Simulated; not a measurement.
# Run report: WH₂OF₄, molecular dynamics (part 1 of 3)

The run: molecular dynamics of WH₂OF₄. Method and program: RHF/def2-SVP.

It belongs to a series of runs on one base structure; here: dynamics from the highest image of the converged band. Figures and captions count atoms from 1; the log counts them from 0 in places.

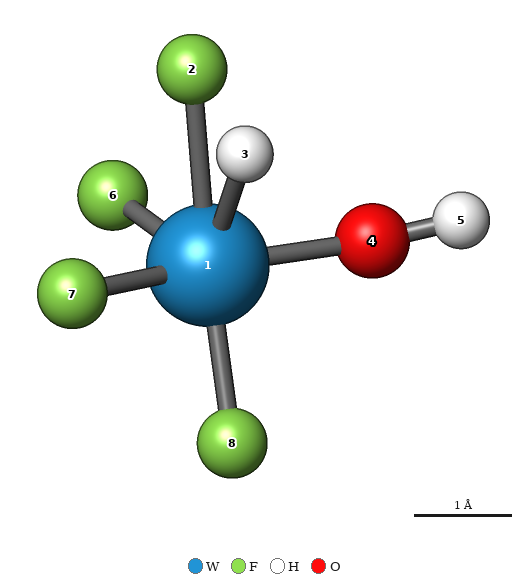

Fig. 1: The input geometry (ball-and-stick view, seen at a tilt; atoms are numbered from 1 in the order of the input). Sticks mark near contacts. Bond lengths as drawn: F–W 1.85 to 2.09 Å, H–O 0.94 Å, H–W 1.70 Å and O–W 1.81 Å.

**Input file**
```yaml
crystal:
  periodic: [false, false, false]
  atoms:
    - { symbol: W, position_ang: [-0.12447, -0.042688, -0.216884] }
    - { symbol: F, position_ang: [0.368768, 0.143794, 1.804913] }
    - { symbol: H, position_ang: [1.174243, 0.223616, 0.839627] }
    - { symbol: O, position_ang: [-0.140768, 1.76302, -0.397314] }
    - { symbol: H, position_ang: [0.148889, 2.6618, -0.411156] }
    - { symbol: F, position_ang: [-1.714788, -0.359196, 0.682706] }
    - { symbol: F, position_ang: [0.546436, -1.760545, -0.135088] }
    - { symbol: F, position_ang: [-0.083011, -0.262702, -2.067304] }
basis:
  gaussian: { orbitals: def2-SVP }
hamiltonian:
  xc: hf
md:
  timestep: 0.5
  n_steps: 200
  ensemble: nve
  temperature: 300.0
  initial_velocities: maxwell_boltzmann
  seed: 8467
```

Machine: 2 threads of Arm Neoverse V2, 24 GiB of memory available, shared host.

Launch command:
```bash
dft run input.yaml --threads 2 --pin off --max-ram 3072MiB --backend cpu --events-out ev --progress --plain --runs-dir out
```

**What the program printed**
```
Engine: dft, aarch64-unknown-linux-gnu
Functional definition: HF
  exchange = exact_x
  correlation = 0
1156 factors; integrals over basis functions are off by at most 3.7e-4 eV
mean field evaluation 1: about -14679.1114 eV, gradient 7.2e1 eV
mean field evaluation 2: about -14679.3290 eV, gradient 7.2e1 eV
mean field evaluation 4: about -14689.7422 eV, gradient 4.6e0 eV
mean field evaluation 8: about -14689.9560 eV, gradient 1.2e0 eV
mean field -14689.97209533 eV, -539.8465172826 hartree, gradient 3.2e-5 eV, S^2 0.000000; 0 other end points of the search recorded, 0 dependent functions left out
the calculation of the forces begins
reference -14689.97209533 eV, -539.8465172826 hartree; 30, 30 occupied and 82, 82 virtual orbitals, 1156 factors
md step     0: t =     0.00 fs  T =   300.0 K  F+E_penalty+E_count = -14689.97209533 eV  E_kin = 0.232668 eV  conserved = -14689.73942733 eV  (52 SCF iters)
these checks for a lower state are left out or cut short: starts, cluster_reference, orbital_swaps, neighbouring_geometries, increment
1156 factors; integrals over basis functions are off by at most 3.6e-4 eV
mean field evaluation 16: about -14689.5704 eV, gradient 4.1e0 eV
mean field -14689.97093074 eV, -539.8464744846 hartree, gradient 2.1e-5 eV, S^2 0.000000; 0 other end points of the search recorded, 0 dependent functions left out
the calculation of the forces begins
reference -14689.97093074 eV, -539.8464744846 hartree; 30, 30 occupied and 82, 82 virtual orbitals, 1156 factors
md step     1: t =     0.50 fs  T =   298.6 K  F+E_penalty+E_count = -14689.97093074 eV  E_kin = 0.231570 eV  conserved = -14689.73936068 eV  (52 SCF iters)
[... from here on the SCF iterations and repeated set-up lines of each step are left out, up to the last step ...]
md step     2: t =     1.00 fs  T =   294.7 K  F+E_penalty+E_count = -14689.96783203 eV  E_kin = 0.228570 eV  conserved = -14689.73926232 eV  (52 SCF iters)
md step     3: t =     1.50 fs  T =   290.1 K  F+E_penalty+E_count = -14689.96419419 eV  E_kin = 0.224998 eV  conserved = -14689.73919601 eV  (52 SCF iters)
md step     4: t =     2.00 fs  T =   285.9 K  F+E_penalty+E_count = -14689.96097578 eV  E_kin = 0.221771 eV  conserved = -14689.73920497 eV  (51 SCF iters)
md step     5: t =     2.50 fs  T =   282.1 K  F+E_penalty+E_count = -14689.95806439 eV  E_kin = 0.218787 eV  conserved = -14689.73927756 eV  (51 SCF iters)
md step     6: t =     3.00 fs  T =   277.3 K  F+E_penalty+E_count = -14689.95444546 eV  E_kin = 0.215088 eV  conserved = -14689.73935705 eV  (51 SCF iters)
md step     7: t =     3.50 fs  T =   270.3 K  F+E_penalty+E_count = -14689.94903408 eV  E_kin = 0.209648 eV  conserved = -14689.73938588 eV  (52 SCF iters)
md step     8: t =     4.00 fs  T =   260.7 K  F+E_penalty+E_count = -14689.94152579 eV  E_kin = 0.202182 eV  conserved = -14689.73934386 eV  (52 SCF iters)
md step     9: t =     4.50 fs  T =   249.4 K  F+E_penalty+E_count = -14689.93269512 eV  E_kin = 0.193441 eV  conserved = -14689.73925388 eV  (52 SCF iters)
md step    10: t =     5.00 fs  T =   238.4 K  F+E_penalty+E_count = -14689.92403934 eV  E_kin = 0.184878 eV  conserved = -14689.73916133 eV  (51 SCF iters)
md step    11: t =     5.50 fs  T =   229.5 K  F+E_penalty+E_count = -14689.91706848 eV  E_kin = 0.177961 eV  conserved = -14689.73910747 eV  (53 SCF iters)
md step    12: t =     6.00 fs  T =   223.8 K  F+E_penalty+E_count = -14689.91265315 eV  E_kin = 0.173542 eV  conserved = -14689.73911085 eV  (52 SCF iters)
md step    13: t =     6.50 fs  T =   221.2 K  F+E_penalty+E_count = -14689.91073318 eV  E_kin = 0.171574 eV  conserved = -14689.73915924 eV  (53 SCF iters)
md step    14: t =     7.00 fs  T =   220.9 K  F+E_penalty+E_count = -14689.91051357 eV  E_kin = 0.171300 eV  conserved = -14689.73921364 eV  (53 SCF iters)
md step    15: t =     7.50 fs  T =   221.6 K  F+E_penalty+E_count = -14689.91108739 eV  E_kin = 0.171864 eV  conserved = -14689.73922311 eV  (53 SCF iters)
md step    16: t =     8.00 fs  T =   223.2 K  F+E_penalty+E_count = -14689.91224071 eV  E_kin = 0.173091 eV  conserved = -14689.73914982 eV  (54 SCF iters)
md step    17: t =     8.50 fs  T =   227.0 K  F+E_penalty+E_count = -14689.91504129 eV  E_kin = 0.176047 eV  conserved = -14689.73899462 eV  (51 SCF iters)
md step    18: t =     9.00 fs  T =   236.0 K  F+E_penalty+E_count = -14689.92182668 eV  E_kin = 0.183022 eV  conserved = -14689.73880441 eV  (55 SCF iters)
md step    19: t =     9.50 fs  T =   253.8 K  F+E_penalty+E_count = -14689.93551126 eV  E_kin = 0.196868 eV  conserved = -14689.73864307 eV  (85 SCF iters)
md step    20: t =    10.00 fs  T =   283.8 K  F+E_penalty+E_count = -14689.95863812 eV  E_kin = 0.220088 eV  conserved = -14689.73855017 eV  (57 SCF iters)
md step    21: t =    10.50 fs  T =   327.9 K  F+E_penalty+E_count = -14689.99281466 eV  E_kin = 0.254293 eV  conserved = -14689.73852120 eV  (57 SCF iters)
md step    22: t =    11.00 fs  T =   387.1 K  F+E_penalty+E_count = -14690.03879094 eV  E_kin = 0.300243 eV  conserved = -14689.73854813 eV  (57 SCF iters)
md step    23: t =    11.50 fs  T =   461.5 K  F+E_penalty+E_count = -14690.09662748 eV  E_kin = 0.357938 eV  conserved = -14689.73868936 eV  (59 SCF iters)
md step    24: t =    12.00 fs  T =   549.1 K  F+E_penalty+E_count = -14690.16494556 eV  E_kin = 0.425830 eV  conserved = -14689.73911557 eV  (59 SCF iters)
md step    25: t =    12.50 fs  T =   642.9 K  F+E_penalty+E_count = -14690.23866737 eV  E_kin = 0.498617 eV  conserved = -14689.74005044 eV  (59 SCF iters)
md step    26: t =    13.00 fs  T =   728.2 K  F+E_penalty+E_count = -14690.30628491 eV  E_kin = 0.564792 eV  conserved = -14689.74149317 eV  (62 SCF iters)
md step    27: t =    13.50 fs  T =   784.1 K  F+E_penalty+E_count = -14690.35082404 eV  E_kin = 0.608124 eV  conserved = -14689.74270019 eV  (74 SCF iters)
md step    28: t =    14.00 fs  T =   798.6 K  F+E_penalty+E_count = -14690.36140202 eV  E_kin = 0.619377 eV  conserved = -14689.74202533 eV  (71 SCF iters)
md step    29: t =    14.50 fs  T =   795.0 K  F+E_penalty+E_count = -14690.35526200 eV  E_kin = 0.616584 eV  conserved = -14689.73867781 eV  (73 SCF iters)
md step    30: t =    15.00 fs  T =   835.9 K  F+E_penalty+E_count = -14690.38394602 eV  E_kin = 0.648266 eV  conserved = -14689.73567968 eV  (75 SCF iters)
md step    31: t =    15.50 fs  T =   968.7 K  F+E_penalty+E_count = -14690.48871718 eV  E_kin = 0.751324 eV  conserved = -14689.73739352 eV  (77 SCF iters)
md step    32: t =    16.00 fs  T =  1162.7 K  F+E_penalty+E_count = -14690.64419733 eV  E_kin = 0.901771 eV  conserved = -14689.74242631 eV  (73 SCF iters)
md step    33: t =    16.50 fs  T =  1331.3 K  F+E_penalty+E_count = -14690.77816905 eV  E_kin = 1.032517 eV  conserved = -14689.74565168 eV  (71 SCF iters)
md step    34: t =    17.00 fs  T =  1413.5 K  F+E_penalty+E_count = -14690.84154102 eV  E_kin = 1.096216 eV  conserved = -14689.74532519 eV  (71 SCF iters)
md step    35: t =    17.50 fs  T =  1409.8 K  F+E_penalty+E_count = -14690.83643303 eV  E_kin = 1.093354 eV  conserved = -14689.74307911 eV  (72 SCF iters)
md step    36: t =    18.00 fs  T =  1360.3 K  F+E_penalty+E_count = -14690.79568993 eV  E_kin = 1.054988 eV  conserved = -14689.74070174 eV  (73 SCF iters)
md step    37: t =    18.50 fs  T =  1311.8 K  F+E_penalty+E_count = -14690.75634004 eV  E_kin = 1.017362 eV  conserved = -14689.73897785 eV  (71 SCF iters)
md step    38: t =    19.00 fs  T =  1300.1 K  F+E_penalty+E_count = -14690.74634833 eV  E_kin = 1.008312 eV  conserved = -14689.73803641 eV  (77 SCF iters)
md step    39: t =    19.50 fs  T =  1345.6 K  F+E_penalty+E_count = -14690.78145714 eV  E_kin = 1.043616 eV  conserved = -14689.73784111 eV  (77 SCF iters)
md step    40: t =    20.00 fs  T =  1452.7 K  F+E_penalty+E_count = -14690.86512139 eV  E_kin = 1.126695 eV  conserved = -14689.73842689 eV  (77 SCF iters)
md step    41: t =    20.50 fs  T =  1609.0 K  F+E_penalty+E_count = -14690.98781963 eV  E_kin = 1.247911 eV  conserved = -14689.73990854 eV  (77 SCF iters)
md step    42: t =    21.00 fs  T =  1783.7 K  F+E_penalty+E_count = -14691.12560947 eV  E_kin = 1.383343 eV  conserved = -14689.74226674 eV  (74 SCF iters)
md step    43: t =    21.50 fs  T =  1929.5 K  F+E_penalty+E_count = -14691.24131687 eV  E_kin = 1.496467 eV  conserved = -14689.74484996 eV  (75 SCF iters)
md step    44: t =    22.00 fs  T =  1998.4 K  F+E_penalty+E_count = -14691.29569749 eV  E_kin = 1.549875 eV  conserved = -14689.74582268 eV  (175 SCF iters)
md step    45: t =    22.50 fs  T =  1975.2 K  F+E_penalty+E_count = -14691.27490969 eV  E_kin = 1.531905 eV  conserved = -14689.74300461 eV  (74 SCF iters)
md step    46: t =    23.00 fs  T =  1909.8 K  F+E_penalty+E_count = -14691.21881429 eV  E_kin = 1.481188 eV  conserved = -14689.73762582 eV  (74 SCF iters)
md step    47: t =    23.50 fs  T =  1887.8 K  F+E_penalty+E_count = -14691.19978127 eV  E_kin = 1.464066 eV  conserved = -14689.73571558 eV  (79 SCF iters)
md step    48: t =    24.00 fs  T =  1938.1 K  F+E_penalty+E_count = -14691.24287038 eV  E_kin = 1.503119 eV  conserved = -14689.73975150 eV  (78 SCF iters)
md step    49: t =    24.50 fs  T =  1998.9 K  F+E_penalty+E_count = -14691.29460665 eV  E_kin = 1.550231 eV  conserved = -14689.74437588 eV  (77 SCF iters)
md step    50: t =    25.00 fs  T =  1993.5 K  F+E_penalty+E_count = -14691.29136277 eV  E_kin = 1.546071 eV  conserved = -14689.74529170 eV  (77 SCF iters)
md step    51: t =    25.50 fs  T =  1903.4 K  F+E_penalty+E_count = -14691.21951289 eV  E_kin = 1.476166 eV  conserved = -14689.74334674 eV  (78 SCF iters)
md step    52: t =    26.00 fs  T =  1762.8 K  F+E_penalty+E_count = -14691.10796773 eV  E_kin = 1.367173 eV  conserved = -14689.74079500 eV  (77 SCF iters)
md step    53: t =    26.50 fs  T =  1621.8 K  F+E_penalty+E_count = -14690.99662924 eV  E_kin = 1.257795 eV  conserved = -14689.73883408 eV  (78 SCF iters)
md step    54: t =    27.00 fs  T =  1520.9 K  F+E_penalty+E_count = -14690.91730041 eV  E_kin = 1.179582 eV  conserved = -14689.73771805 eV  (78 SCF iters)
md step    55: t =    27.50 fs  T =  1484.2 K  F+E_penalty+E_count = -14690.88846855 eV  E_kin = 1.151066 eV  conserved = -14689.73740266 eV  (77 SCF iters)
md step    56: t =    28.00 fs  T =  1518.1 K  F+E_penalty+E_count = -14690.91524723 eV  E_kin = 1.177348 eV  conserved = -14689.73789873 eV  (85 SCF iters)
md step    57: t =    28.50 fs  T =  1611.4 K  F+E_penalty+E_count = -14690.98906800 eV  E_kin = 1.249743 eV  conserved = -14689.73932499 eV  (83 SCF iters)
md step    58: t =    29.00 fs  T =  1733.7 K  F+E_penalty+E_count = -14691.08626599 eV  E_kin = 1.344556 eV  conserved = -14689.74170953 eV  (82 SCF iters)
md step    59: t =    29.50 fs  T =  1836.5 K  F+E_penalty+E_count = -14691.16877455 eV  E_kin = 1.424312 eV  conserved = -14689.74446261 eV  (80 SCF iters)
md step    60: t =    30.00 fs  T =  1868.5 K  F+E_penalty+E_count = -14691.19483051 eV  E_kin = 1.449143 eV  conserved = -14689.74568703 eV  (79 SCF iters)
md step    61: t =    30.50 fs  T =  1811.9 K  F+E_penalty+E_count = -14691.14805005 eV  E_kin = 1.405225 eV  conserved = -14689.74282524 eV  (80 SCF iters)
md step    62: t =    31.00 fs  T =  1720.5 K  F+E_penalty+E_count = -14691.07113747 eV  E_kin = 1.334345 eV  conserved = -14689.73679240 eV  (80 SCF iters)
md step    63: t =    31.50 fs  T =  1692.9 K  F+E_penalty+E_count = -14691.04732558 eV  E_kin = 1.312971 eV  conserved = -14689.73435421 eV  (80 SCF iters)
md step    64: t =    32.00 fs  T =  1766.9 K  F+E_penalty+E_count = -14691.10925043 eV  E_kin = 1.370368 eV  conserved = -14689.73888259 eV  (81 SCF iters)
md step    65: t =    32.50 fs  T =  1872.0 K  F+E_penalty+E_count = -14691.19620366 eV  E_kin = 1.451827 eV  conserved = -14689.74437638 eV  (79 SCF iters)
md step    66: t =    33.00 fs  T =  1915.3 K  F+E_penalty+E_count = -14691.23111103 eV  E_kin = 1.485415 eV  conserved = -14689.74569645 eV  (80 SCF iters)
md step    67: t =    33.50 fs  T =  1868.7 K  F+E_penalty+E_count = -14691.19303706 eV  E_kin = 1.449304 eV  conserved = -14689.74373335 eV  (78 SCF iters)
md step    68: t =    34.00 fs  T =  1765.6 K  F+E_penalty+E_count = -14691.11033826 eV  E_kin = 1.369301 eV  conserved = -14689.74103708 eV  (80 SCF iters)
md step    69: t =    34.50 fs  T =  1658.2 K  F+E_penalty+E_count = -14691.02496579 eV  E_kin = 1.286022 eV  conserved = -14689.73894343 eV  (80 SCF iters)
md step    70: t =    35.00 fs  T =  1590.1 K  F+E_penalty+E_count = -14690.97095148 eV  E_kin = 1.233219 eV  conserved = -14689.73773242 eV  (80 SCF iters)
md step    71: t =    35.50 fs  T =  1587.5 K  F+E_penalty+E_count = -14690.96857448 eV  E_kin = 1.231227 eV  conserved = -14689.73734778 eV  (75 SCF iters)
md step    72: t =    36.00 fs  T =  1658.9 K  F+E_penalty+E_count = -14691.02438427 eV  E_kin = 1.286612 eV  conserved = -14689.73777210 eV  (82 SCF iters)
md step    73: t =    36.50 fs  T =  1795.0 K  F+E_penalty+E_count = -14691.13120419 eV  E_kin = 1.392106 eV  conserved = -14689.73909846 eV  (77 SCF iters)
md step    74: t =    37.00 fs  T =  1967.2 K  F+E_penalty+E_count = -14691.26701950 eV  E_kin = 1.525672 eV  conserved = -14689.74134799 eV  (78 SCF iters)
md step    75: t =    37.50 fs  T =  2129.5 K  F+E_penalty+E_count = -14691.39553223 eV  E_kin = 1.651519 eV  conserved = -14689.74401349 eV  (78 SCF iters)
md step    76: t =    38.00 fs  T =  2230.3 K  F+E_penalty+E_count = -14691.47521091 eV  E_kin = 1.729760 eV  conserved = -14689.74545052 eV  (78 SCF iters)
md step    77: t =    38.50 fs  T =  2244.9 K  F+E_penalty+E_count = -14691.48440857 eV  E_kin = 1.741078 eV  conserved = -14689.74333081 eV  (79 SCF iters)
md step    78: t =    39.00 fs  T =  2210.7 K  F+E_penalty+E_count = -14691.45259489 eV  E_kin = 1.714550 eV  conserved = -14689.73804517 eV  (69 SCF iters)
md step    79: t =    39.50 fs  T =  2211.7 K  F+E_penalty+E_count = -14691.45058977 eV  E_kin = 1.715328 eV  conserved = -14689.73526166 eV  (78 SCF iters)
md step    80: t =    40.00 fs  T =  2289.9 K  F+E_penalty+E_count = -14691.51474185 eV  E_kin = 1.775977 eV  conserved = -14689.73876436 eV  (81 SCF iters)
md step    81: t =    40.50 fs  T =  2392.4 K  F+E_penalty+E_count = -14691.59937879 eV  E_kin = 1.855427 eV  conserved = -14689.74395220 eV  (80 SCF iters)
md step    82: t =    41.00 fs  T =  2435.8 K  F+E_penalty+E_count = -14691.63479908 eV  E_kin = 1.889114 eV  conserved = -14689.74568533 eV  (79 SCF iters)
md step    83: t =    41.50 fs  T =  2389.0 K  F+E_penalty+E_count = -14691.59697356 eV  E_kin = 1.852825 eV  conserved = -14689.74414815 eV  (79 SCF iters)
md step    84: t =    42.00 fs  T =  2279.3 K  F+E_penalty+E_count = -14691.50933808 eV  E_kin = 1.767713 eV  conserved = -14689.74162483 eV  (81 SCF iters)
md step    85: t =    42.50 fs  T =  2156.0 K  F+E_penalty+E_count = -14691.41162700 eV  E_kin = 1.672103 eV  conserved = -14689.73952390 eV  (79 SCF iters)
md step    86: t =    43.00 fs  T =  2062.8 K  F+E_penalty+E_count = -14691.33806359 eV  E_kin = 1.599835 eV  conserved = -14689.73822825 eV  (79 SCF iters)
md step    87: t =    43.50 fs  T =  2027.6 K  F+E_penalty+E_count = -14691.31028077 eV  E_kin = 1.572556 eV  conserved = -14689.73772511 eV  (80 SCF iters)
md step    88: t =    44.00 fs  T =  2061.4 K  F+E_penalty+E_count = -14691.33676628 eV  E_kin = 1.598777 eV  conserved = -14689.73798935 eV  (79 SCF iters)
md step    89: t =    44.50 fs  T =  2158.3 K  F+E_penalty+E_count = -14691.41300711 eV  E_kin = 1.673925 eV  conserved = -14689.73908257 eV  (129 SCF iters)
md step    90: t =    45.00 fs  T =  2294.6 K  F+E_penalty+E_count = -14691.52069953 eV  E_kin = 1.779638 eV  conserved = -14689.74106137 eV  (75 SCF iters)
md step    91: t =    45.50 fs  T =  2429.0 K  F+E_penalty+E_count = -14691.62749877 eV  E_kin = 1.883830 eV  conserved = -14689.74366907 eV  (79 SCF iters)
md step    92: t =    46.00 fs  T =  2509.5 K  F+E_penalty+E_count = -14691.69208631 eV  E_kin = 1.946292 eV  conserved = -14689.74579414 eV  (77 SCF iters)
md step    93: t =    46.50 fs  T =  2497.2 K  F+E_penalty+E_count = -14691.68201730 eV  E_kin = 1.936722 eV  conserved = -14689.74529504 eV  (75 SCF iters)
md step    94: t =    47.00 fs  T =  2402.7 K  F+E_penalty+E_count = -14691.60438061 eV  E_kin = 1.863421 eV  conserved = -14689.74095934 eV  (77 SCF iters)
md step    95: t =    47.50 fs  T =  2299.0 K  F+E_penalty+E_count = -14691.51923496 eV  E_kin = 1.783033 eV  conserved = -14689.73620157 eV  (65 SCF iters)
md step    96: t =    48.00 fs  T =  2261.4 K  F+E_penalty+E_count = -14691.49051789 eV  E_kin = 1.753858 eV  conserved = -14689.73665983 eV  (75 SCF iters)
md step    97: t =    48.50 fs  T =  2283.9 K  F+E_penalty+E_count = -14691.51273379 eV  E_kin = 1.771336 eV  conserved = -14689.74139815 eV  (77 SCF iters)
md step    98: t =    49.00 fs  T =  2291.9 K  F+E_penalty+E_count = -14691.52214388 eV  E_kin = 1.777499 eV  conserved = -14689.74464462 eV  (60 SCF iters)
md step    99: t =    49.50 fs  T =  2228.3 K  F+E_penalty+E_count = -14691.47247495 eV  E_kin = 1.728185 eV  conserved = -14689.74429042 eV  (63 SCF iters)
md step   100: t =    50.00 fs  T =  2096.3 K  F+E_penalty+E_count = -14691.36784855 eV  E_kin = 1.625840 eV  conserved = -14689.74200894 eV  (61 SCF iters)
md step   101: t =    50.50 fs  T =  1937.8 K  F+E_penalty+E_count = -14691.24248405 eV  E_kin = 1.502868 eV  conserved = -14689.73961646 eV  (75 SCF iters)
md step   102: t =    51.00 fs  T =  1800.2 K  F+E_penalty+E_count = -14691.13403926 eV  E_kin = 1.396152 eV  conserved = -14689.73788712 eV  (79 SCF iters)
md step   103: t =    51.50 fs  T =  1719.4 K  F+E_penalty+E_count = -14691.07050876 eV  E_kin = 1.333508 eV  conserved = -14689.73700122 eV  (61 SCF iters)
md step   104: t =    52.00 fs  T =  1713.9 K  F+E_penalty+E_count = -14691.06626380 eV  E_kin = 1.329196 eV  conserved = -14689.73706798 eV  (75 SCF iters)
md step   105: t =    52.50 fs  T =  1781.3 K  F+E_penalty+E_count = -14691.11986055 eV  E_kin = 1.381512 eV  conserved = -14689.73834856 eV  (75 SCF iters)
md step   106: t =    53.00 fs  T =  1894.4 K  F+E_penalty+E_count = -14691.21039100 eV  E_kin = 1.469244 eV  conserved = -14689.74114651 eV  (76 SCF iters)
```

Time and hardware: the run behind this (8 atoms in its input) took 5.4 min of wall time on 2 threads of Arm Neoverse V2. The machine was shared with other jobs. The program was a development build.
